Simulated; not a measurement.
# Geometry relaxation, with input and output: CH$_{2}$B$_{2}$F$_{2}$

System: CH$_{2}$B$_{2}$F$_{2}$, SMILES B=C(F)BF.
Method: RKS PBE0/def2-SVP.

It belongs to a series of runs on one base structure; here: end point B relaxed.

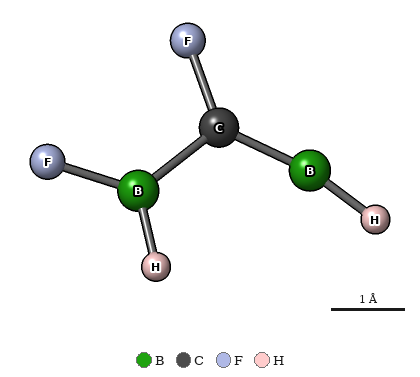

Fig. 1: The structure as given in the input (ball-and-stick view, seen at a tilt). Bond lengths as drawn: B–C 1.39 to 1.55 Å, B–F 1.32 Å, B–H 1.14 to 1.17 Å and C–F 1.37 Å.

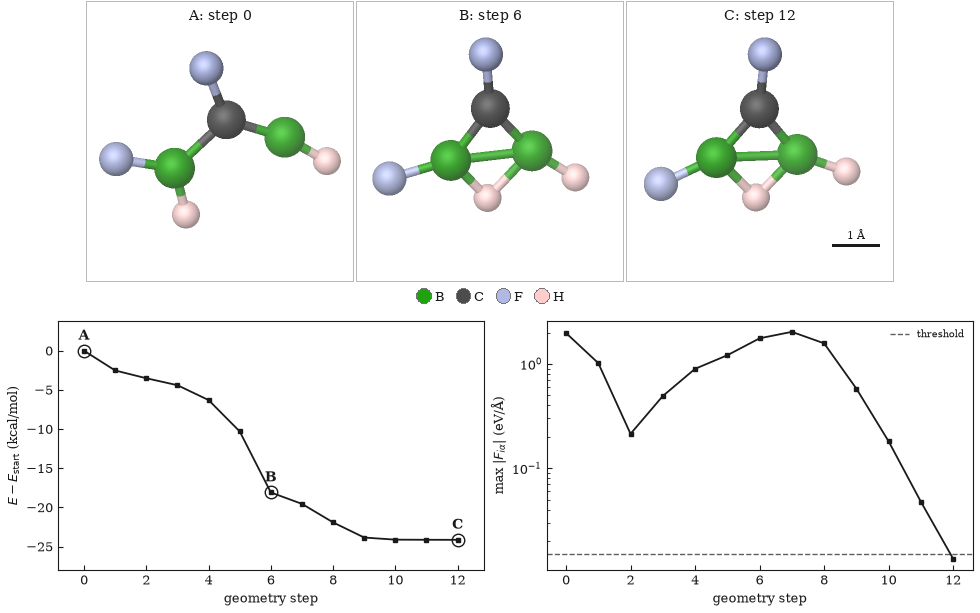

Fig. 2: Frames of the relaxation (ball-and-stick view, seen at a tilt) above the curves, on which the letters mark them (the first geometry is step 0 here and step 1 in the log).

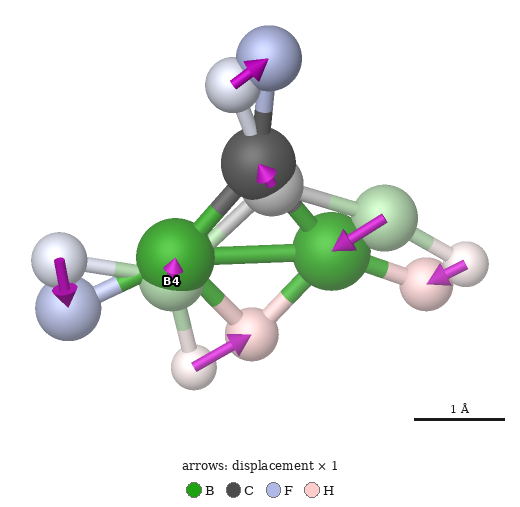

Fig. 3: Start (faint) and end (solid) with the displacements as pink arrows, at true length (ball-and-stick view, seen at a tilt). The two geometries are laid on each other by the best rigid fit. The energy falls by 24.1 kcal/mol in 12 geometry steps. Largest force component: 2 eV/Å at the start, 0.014 eV/Å at the end. The largest move after the best rigid fit is that of H7, 0.74 Å. Largest moves by element: H 0.74 Å, B 0.70 Å, F 0.61 Å, C 0.32 Å. Among the contacts that change: B1–H7 2.722 → 1.312 Å, B1–B4 2.468 → 1.774 Å, B4–H7 1.171 → 1.365 Å, C2–B4 1.551 → 1.437 Å. New bonds form: B1–B4 (2.47 → 1.77 Å), B1–H7 (2.72 → 1.31 Å). Among the angles that change: B1–C2–B4 113.7° → 75.9°, C2–B4–F5 121.9° → 153.8°, F3–C2–B4 114.2° → 144.2°. (Atoms are counted from 1 in the order of the input.)

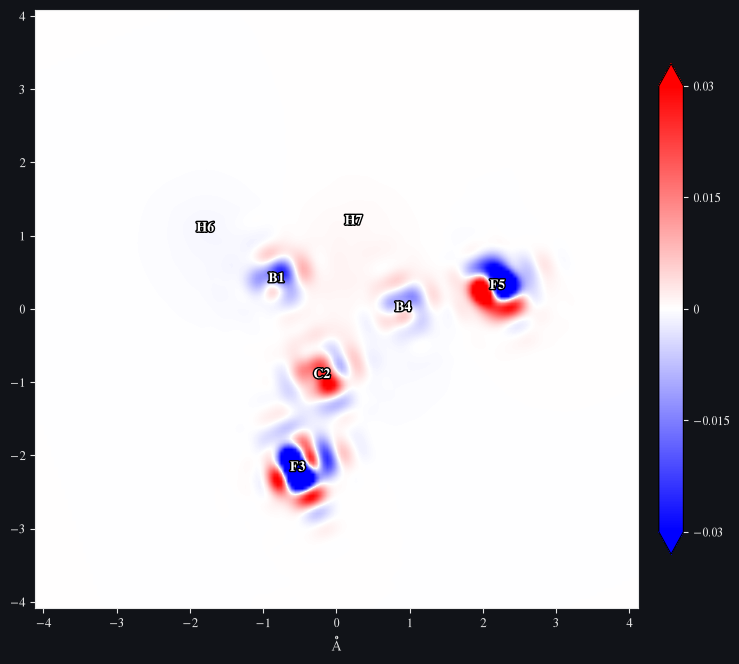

Fig. 4: The HOMO on the molecular plane (values in Å⁻³ᐟ²; the overall sign is arbitrary). Its energy is −7.97 eV.

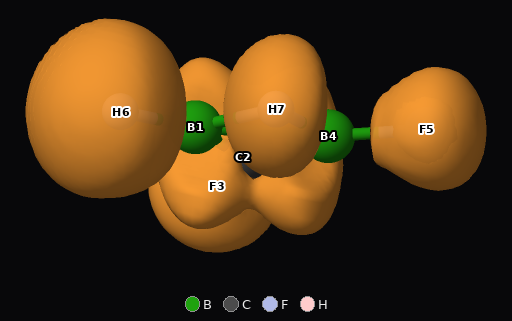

Fig. 5: Isosurface of the electron localisation function at 0.75 (orange), seen from the side. Only the valence region is drawn (cores and ρ < 0.01 e/Å³ removed). Along the contacts the grid gives the following. C–F (1.31 Å): the ELF peaks at about 0.85 between the atoms, which marks a polar covalent bond.

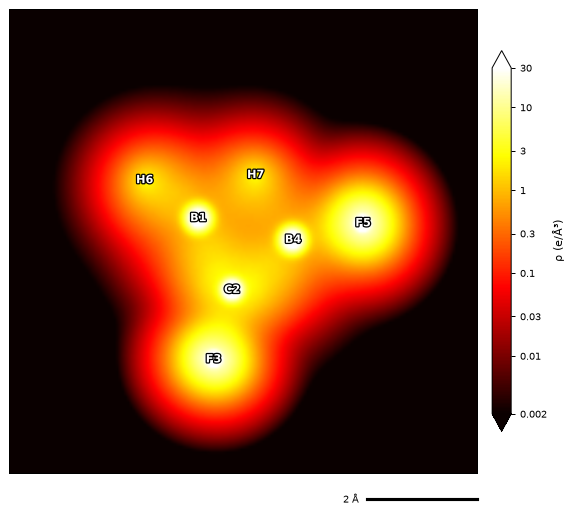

Fig. 6: Electron density on the molecular plane. The section cuts through B, C, F and H sites. C–B (1.44 Å): ρ at the midpoint is about 1.6 e/Å³. B–B (1.77 Å): ρ is about 0.73 e/Å³ halfway. B–H (1.20 Å): ρ at the midpoint is about 1.2 e/Å³.

These pictures come from the run below.

The input
```yaml
crystal:
  periodic: [false, false, false]
  atoms:
    - { symbol: B, position_ang: [0.67315, -0.25495, 1.27098] }
    - { symbol: C, position_ang: [-0.44595, -0.27555, 0.43847] }
    - { symbol: F, position_ang: [-1.72887, -0.69685, 0.63925] }
    - { symbol: B, position_ang: [-0.17851, 0.2908, -0.98052] }
    - { symbol: F, position_ang: [-1.12924, 0.35848, -1.89735] }
    - { symbol: H, position_ang: [1.70436, -0.13653, 1.75088] }
    - { symbol: H, position_ang: [0.8864, 0.67826, -1.27743] }
basis:
  gaussian: { orbitals: def2-SVP }
hamiltonian:
  xc: pbe0
relax:
  f_tol: 0.015
  max_steps: 40
output:
  orbitals: {}
```

Launched with:
```bash
dft run input.yaml --threads 1 --pin off --max-ram 2048MiB --backend cpu --events-out ev --progress --plain --runs-dir out
```

The program's output
```
The last accepted step is kept in [file] (removed where the run ends without a failure and the disk answers)
Engine: dft, aarch64-unknown-linux-gnu
Functional definition: PBE0
  parameter a = 0.25
  parameter kappa = 0.804
  parameter beta = 0.06672455060314922
  exchange = (1 - a)*pbe_x(kappa = kappa, mu = beta*pi^2/3) + a*exact_x
  correlation = pbe_c(beta = beta)
883 factors; integrals over basis functions are off by at most 3.6e-4 eV
mean field evaluation 1: about -7837.5046 eV, gradient 3.5e1 eV
mean field evaluation 2: about -7834.8381 eV, gradient 4.7e1 eV
mean field evaluation 4: about -7840.1736 eV, gradient 2.0e0 eV
mean field evaluation 8: about -7840.2424 eV, gradient 1.6e-1 eV
mean field evaluation 16: about -7840.2425 eV, gradient 7.2e-5 eV
mean field -7840.24247061 eV, -288.1235964876 hartree, gradient 7.2e-5 eV, S^2 0.000000; 0 other end points of the search recorded, 0 dependent functions left out
the calculation of the forces begins
reference -7840.24249291 eV, -288.1235973074 hartree; 18, 18 occupied and 62, 62 virtual orbitals, 883 factors
relax step   1: F+E_penalty+E_count = -7840.24247061 eV  Δ(F+E_penalty+E_count) = +0.000e0 eV  max|allowed force component| = 1.979e0 eV/Å  Δτ_max = 0.0000 Å  (26 SCF iters, accepted)
these checks for a lower state are left out or cut short: starts, cluster_reference, orbital_swaps, neighbouring_geometries, increment
883 factors; integrals over basis functions are off by at most 3.6e-4 eV
mean field -7840.35178078 eV, -288.1276135622 hartree, gradient 2.0e-5 eV, S^2 0.000000; 0 other end points of the search recorded, 0 dependent functions left out
[... from here on the field's lines of each further geometry are left out, up to the last ...]
relax step   2: F+E_penalty+E_count = -7840.35178078 eV  Δ(F+E_penalty+E_count) = -1.093e-1 eV  max|allowed force component| = 1.018e0 eV/Å  Δτ_max = 0.0425 Å  (32 SCF iters, accepted)
relax step   3: F+E_penalty+E_count = -7840.39467236 eV  Δ(F+E_penalty+E_count) = -4.289e-2 eV  max|allowed force component| = 2.138e-1 eV/Å  Δτ_max = 0.0708 Å  (31 SCF iters, accepted)
relax step   4: F+E_penalty+E_count = -7840.43320213 eV  Δ(F+E_penalty+E_count) = -3.853e-2 eV  max|allowed force component| = 4.926e-1 eV/Å  Δτ_max = 0.1250 Å  (31 SCF iters, accepted)
relax step   5: F+E_penalty+E_count = -7840.51547811 eV  Δ(F+E_penalty+E_count) = -8.228e-2 eV  max|allowed force component| = 8.978e-1 eV/Å  Δτ_max = 0.1952 Å  (28 SCF iters, accepted)
relax step   6: F+E_penalty+E_count = -7840.68907949 eV  Δ(F+E_penalty+E_count) = -1.736e-1 eV  max|allowed force component| = 1.211e0 eV/Å  Δτ_max = 0.1919 Å  (29 SCF iters, accepted)
relax step   7: F+E_penalty+E_count = -7841.02703768 eV  Δ(F+E_penalty+E_count) = -3.380e-1 eV  max|allowed force component| = 1.760e0 eV/Å  Δτ_max = 0.1923 Å  (29 SCF iters, accepted)
relax step   8: F+E_penalty+E_count = -7841.09023042 eV  Δ(F+E_penalty+E_count) = -6.319e-2 eV  max|allowed force component| = 2.030e0 eV/Å  Δτ_max = 0.1413 Å  (34 SCF iters, accepted)
relax step   9: F+E_penalty+E_count = -7841.19274784 eV  Δ(F+E_penalty+E_count) = -1.025e-1 eV  max|allowed force component| = 1.576e0 eV/Å  Δτ_max = 0.1212 Å  (28 SCF iters, accepted)
relax step  10: F+E_penalty+E_count = -7841.27666594 eV  Δ(F+E_penalty+E_count) = -8.392e-2 eV  max|allowed force component| = 5.801e-1 eV/Å  Δτ_max = 0.0857 Å  (29 SCF iters, accepted)
relax step  11: F+E_penalty+E_count = -7841.28833435 eV  Δ(F+E_penalty+E_count) = -1.167e-2 eV  max|allowed force component| = 1.812e-1 eV/Å  Δτ_max = 0.0253 Å  (30 SCF iters, accepted)
relax step  12: F+E_penalty+E_count = -7841.28898868 eV  Δ(F+E_penalty+E_count) = -6.543e-4 eV  max|allowed force component| = 4.775e-2 eV/Å  Δτ_max = 0.0142 Å  (31 SCF iters, accepted)
the calculation of the forces begins
reference -7841.28931519 eV, -288.1620673165 hartree; 18, 18 occupied and 62, 62 virtual orbitals, 883 factors
relax step  13: F+E_penalty+E_count = -7841.28929433 eV  Δ(F+E_penalty+E_count) = -3.056e-4 eV  max|allowed force component| = 1.358e-2 eV/Å  Δτ_max = 0.0062 Å  (24 SCF iters, accepted)
883 factors; integrals over basis functions are off by at most 7.0e-4 eV
mean field -7841.28929433 eV, -288.1620665499 hartree, gradient 9.5e-6 eV, S^2 0.000000; 1 other end points of the search recorded, 0 dependent functions left out
the calculation of the forces begins
reference -7841.28931519 eV, -288.1620673165 hartree; 18, 18 occupied and 62, 62 virtual orbitals, 883 factors
Total energy: -7841.28931519 eV, -288.1620673165 hartree
Atom 0 at     0.648826    -0.032800     0.605653 Å, force    -0.013576    -0.001512    -0.002841 eV/Å
Atom 1 at    -0.754324    -0.353497     0.436538 Å, force     0.007140     0.002010     0.002467 eV/Å
Atom 2 at    -1.756332    -0.859391     1.114178 Å, force    -0.000700    -0.000669    -0.002567 eV/Å
Atom 3 at    -0.362801     0.190254    -0.834967 Å, force    -0.009612    -0.000744    -0.003076 eV/Å
Atom 4 at    -0.582517     0.559864    -2.083507 Å, force     0.004179     0.001131     0.002352 eV/Å
Atom 5 at     1.638654     0.001305     1.279199 Å, force     0.012262     0.001607     0.007132 eV/Å
Atom 6 at     0.949833     0.457924    -0.572815 Å, force     0.000306    -0.001824    -0.003467 eV/Å
Dipole moment:     0.296912     0.100636    -0.057914 e Å
```

Trajectory as extended XYZ (Å, eV, eV/Å), 13 frames, from step=1 to step=13
```
7
Properties=species:S:1:pos:R:3:forces:R:3 step=1 energy=-7840.24247
B     0.6732   -0.2550    1.2710   -0.6363   0.0389  -0.6229
C    -0.4460   -0.2756    0.4385   -1.9789  -0.2606  -0.8223
F    -1.7289   -0.6968    0.6392    0.8276   0.1344   0.2799
B    -0.1785    0.2908   -0.9805   -0.1056  -0.2402   0.6312
F    -1.1292    0.3585   -1.8974   -0.1983  -0.1118   0.1525
H     1.7044   -0.1365    1.7509    1.1179   0.0834   0.6473
H     0.8864    0.6783   -1.2774    0.9735   0.3559  -0.2657
7
Properties=species:S:1:pos:R:3:forces:R:3 step=2 energy=-7840.35178
B     0.6581   -0.2487    1.2383   -0.0480   0.0966  -0.3225
C    -0.4844   -0.2820    0.4255   -1.0184  -0.1997  -0.1890
F    -1.7458   -0.7093    0.6700    0.5956   0.1493   0.0256
B    -0.1676    0.2918   -0.9720    0.0480  -0.1373   0.3985
F    -1.1221    0.3519   -1.8862   -0.1012   0.0033  -0.0815
H     1.7171   -0.1298    1.7361    0.2553   0.0087   0.1741
H     0.9261    0.6897   -1.2675    0.2685   0.0791  -0.0054
7
Properties=species:S:1:pos:R:3:forces:R:3 step=3 energy=-7840.39467
B     0.6483   -0.2349    1.1901    0.1161   0.1129  -0.2138
C    -0.5310   -0.2858    0.4222    0.0300  -0.1087   0.1738
F    -1.7579   -0.7260    0.7043   -0.0492   0.0140  -0.0219
B    -0.1660    0.2826   -0.9537    0.0324   0.0137   0.1855
F    -1.0962    0.3597   -1.8971    0.0496   0.0378  -0.1383
H     1.7269   -0.1124    1.6831   -0.1092  -0.0055  -0.0663
H     0.9572    0.6804   -1.2046   -0.0698  -0.0642   0.0810
7
Properties=species:S:1:pos:R:3:forces:R:3 step=4 energy=-7840.43320
B     0.6388   -0.2159    1.1205    0.1035   0.1192  -0.2838
C    -0.5855   -0.3175    0.4228    0.4926   0.1422   0.4649
F    -1.7943   -0.7454    0.7543   -0.1995  -0.0700  -0.1034
B    -0.1727    0.2856   -0.9133   -0.0579  -0.2443  -0.1128
F    -1.0370    0.3788   -1.9263    0.2547   0.1487   0.0465
H     1.7410   -0.0683    1.5754   -0.3084  -0.0331  -0.1751
H     0.9911    0.6464   -1.0892   -0.2850  -0.0628   0.1637
7
Properties=species:S:1:pos:R:3:forces:R:3 step=5 energy=-7840.51548
B     0.6289   -0.1837    1.0159   -0.0642   0.2165  -0.6473
C    -0.6646   -0.3293    0.4447    0.8978  -0.0041   0.3524
F    -1.8475   -0.7770    0.8209   -0.0746   0.0090  -0.1213
B    -0.1704    0.2264   -0.8721   -0.6926   0.3263  -0.2362
F    -0.9393    0.4214   -1.9688    0.7628  -0.1209   0.5482
H     1.7581   -0.0130    1.4013   -0.4199  -0.0746  -0.0812
H     1.0162    0.6188   -0.8976   -0.4092  -0.3522   0.1854
7
Properties=species:S:1:pos:R:3:forces:R:3 step=6 energy=-7840.68908
B     0.6247   -0.1337    0.8939   -0.0002   0.3372  -0.9763
C    -0.7220   -0.3375    0.4637    0.8355   0.1688   0.0363
F    -1.8720   -0.8260    0.8776    0.0865   0.1031  -0.0227
B    -0.2030    0.2480   -0.8094   -1.1653  -0.2673  -0.8486
F    -0.8308    0.4507   -2.0109    1.0227  -0.0309   1.2114
H     1.7562    0.0326    1.2576   -0.2904  -0.1452   0.2083
H     1.0282    0.5296   -0.7282   -0.4887  -0.1657   0.3915
7
Properties=species:S:1:pos:R:3:forces:R:3 step=7 energy=-7841.02704
B     0.6431   -0.0785    0.7247    0.1485   0.2304  -0.5074
C    -0.7477   -0.3617    0.4585    0.3351   0.1900  -0.0818
F    -1.8668   -0.8338    0.9622    0.3691   0.0309   0.0826
B    -0.2517    0.2067   -0.7884   -1.7604   0.0228  -1.6151
F    -0.7177    0.5024   -2.0538    1.1530  -0.2336   1.7129
H     1.7410    0.0549    1.1914   -0.2014  -0.1728   0.3437
H     0.9812    0.4736   -0.5503   -0.0438  -0.0678   0.0652
7
Properties=species:S:1:pos:R:3:forces:R:3 step=8 energy=-7841.09023
B     0.6562   -0.0215    0.5963   -0.5857  -0.7980   1.8546
C    -0.7626   -0.3455    0.4551    0.0477  -0.0462  -0.0710
F    -1.7974   -0.8706    1.0764    0.4563   0.2000   0.0042
B    -0.3462    0.2016   -0.8045   -0.8385   0.2704  -1.8992
F    -0.5972    0.5473   -2.1124    0.6548  -0.4161   2.0305
H     1.6898    0.0254    1.2162   -0.2247  -0.0756   0.0502
H     0.9387    0.4270   -0.4829    0.4901   0.8655  -1.9692
7
Properties=species:S:1:pos:R:3:forces:R:3 step=9 energy=-7841.19275
B     0.5992   -0.0343    0.5802    1.2115   0.1841   0.3975
C    -0.7967   -0.3530    0.4302   -0.4429  -0.4901   1.0940
F    -1.7501   -0.8774    1.1592   -0.1638   0.0030  -0.1187
B    -0.3794    0.1808   -0.8011    0.3611   0.5944  -1.5756
F    -0.4873    0.5621   -2.0633   -0.3129  -0.0186  -0.1083
H     1.6335    0.0153    1.1877   -0.1855  -0.1358   0.2841
H     0.9622    0.4701   -0.5486   -0.4676  -0.1370   0.0270
7
Properties=species:S:1:pos:R:3:forces:R:3 step=10 energy=-7841.27667
B     0.6459   -0.0375    0.6192   -0.2462   0.0751  -0.4002
C    -0.7614   -0.3521    0.4383    0.0498  -0.0164   0.1286
F    -1.7526   -0.8659    1.1319    0.0536   0.0686  -0.1649
B    -0.3691    0.1940   -0.8373   -0.0013   0.0712  -0.3371
F    -0.5576    0.5648   -2.1055   -0.0368  -0.1817   0.5801
H     1.6474   -0.0017    1.2705    0.0312  -0.0095   0.0688
H     0.9286    0.4620   -0.5727    0.1497  -0.0074   0.1247
7
Properties=species:S:1:pos:R:3:forces:R:3 step=11 energy=-7841.28833
B     0.6462   -0.0345    0.6083    0.0007   0.0115  -0.0239
C    -0.7584   -0.3530    0.4365    0.0377   0.0088   0.0557
F    -1.7575   -0.8614    1.1184    0.0235   0.0189  -0.0577
B    -0.3633    0.1925   -0.8342   -0.0380   0.0116  -0.1373
F    -0.5760    0.5580   -2.0896    0.0165  -0.0420   0.1812
H     1.6446    0.0003    1.2730   -0.0494  -0.0097   0.0002
H     0.9459    0.4618   -0.5681    0.0089   0.0009  -0.0182
7
Properties=species:S:1:pos:R:3:forces:R:3 step=12 energy=-7841.28899
B     0.6501   -0.0309    0.6039    0.0029  -0.0145   0.0376
C    -0.7525   -0.3519    0.4373   -0.0380  -0.0199  -0.0077
F    -1.7547   -0.8599    1.1136    0.0162   0.0119  -0.0009
B    -0.3618    0.1906   -0.8346   -0.0478   0.0018  -0.0326
F    -0.5840    0.5594   -2.0832    0.0057   0.0001   0.0019
H     1.6360   -0.0014    1.2842    0.0174   0.0141  -0.0228
H     0.9481    0.4578   -0.5769    0.0435   0.0065   0.0246
7
Properties=species:S:1:pos:R:3:forces:R:3 step=13 energy=-7841.28929
B     0.6488   -0.0328    0.6057   -0.0136  -0.0015  -0.0028
C    -0.7543   -0.3535    0.4365    0.0071   0.0020   0.0025
F    -1.7563   -0.8594    1.1142   -0.0007  -0.0007  -0.0026
B    -0.3628    0.1903   -0.8350   -0.0096  -0.0007  -0.0031
F    -0.5825    0.5599   -2.0835    0.0042   0.0011   0.0024
H     1.6387    0.0013    1.2792    0.0123   0.0016   0.0071
H     0.9498    0.4579   -0.5728    0.0003  -0.0018  -0.0035
```

Summary

```tsv
quantity	value
outcome	converged
total energy	−7841.2893 eV
mean-field energy	−7841.2893 eV
largest force (length of the vector) at the end	0.014 eV/Å
hardware	1 thread of an Arm (aarch64) CPU, shared host
wall time	39 s
peak memory	0.14 GiB
```
